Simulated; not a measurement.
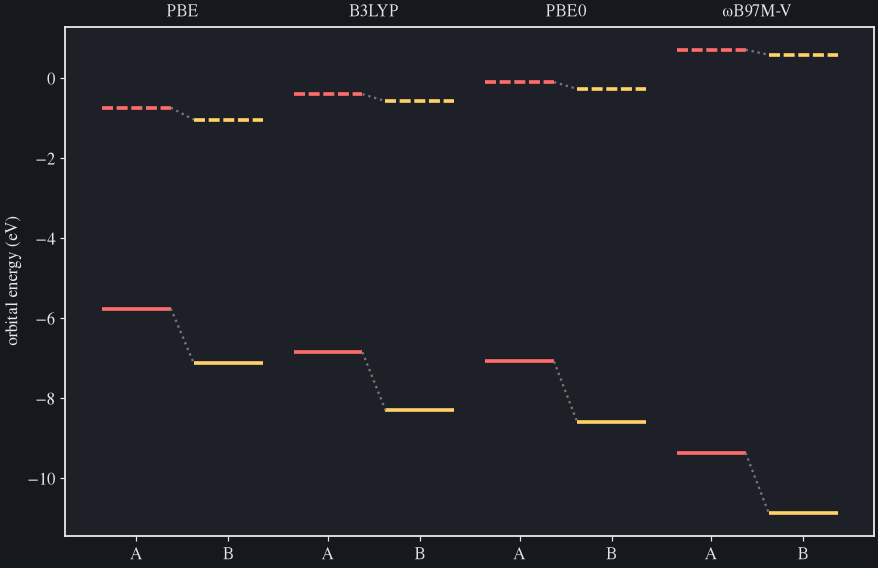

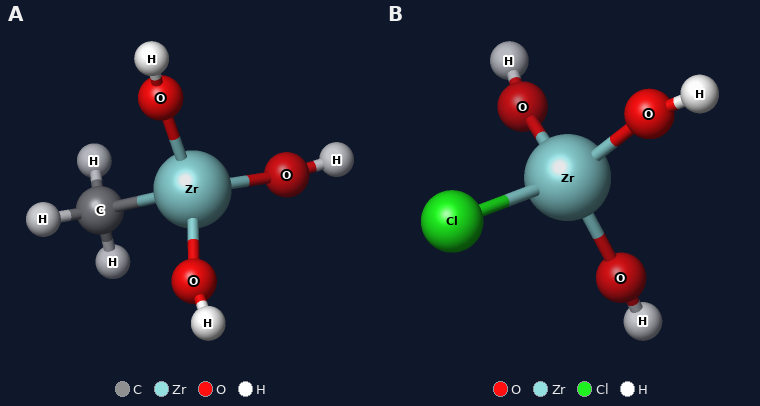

One change: A, CH₆O₃Zr (SMILES [CH3][Zr]([OH])([OH])[OH]), becomes B, ZrH₃O₃Cl (SMILES [OH][Zr]([OH])([OH])[Cl]). CH₃ on Zr is replaced by Cl. HOMO (solid) and LUMO (dashed) computed in def2-TZVPP at PBE0-D4/def2-TZVP geometries, both minima by their frequencies, gas phase. Empty levels above zero depend strongly on the basis.

Q: What does the change do to HOMO and LUMO?

A: PBE: the HOMO falls by 1.37 eV, the LUMO falls by 0.30 eV, and the separation goes from 5.02 to 6.09 eV. B3LYP: the HOMO falls by 1.45 eV, the LUMO falls by 0.17 eV, and the separation goes from 6.45 to 7.73 eV. PBE0: the HOMO falls by 1.50 eV, the LUMO falls by 0.17 eV, and the separation goes from 6.98 to 8.32 eV. ωB97M-V: the HOMO falls by 1.50 eV, the LUMO falls by 0.13 eV, and the separation goes from 10.08 to 11.45 eV.

Q: Do the functionals agree on the effect?

A: They agree on the direction for both levels; the HOMO shift lies between −1.50 and −1.37 eV and the LUMO shift between −0.30 and −0.13 eV, while the separations themselves differ by up to 5.4 eV between functionals.

Note: core potentials past krypton.
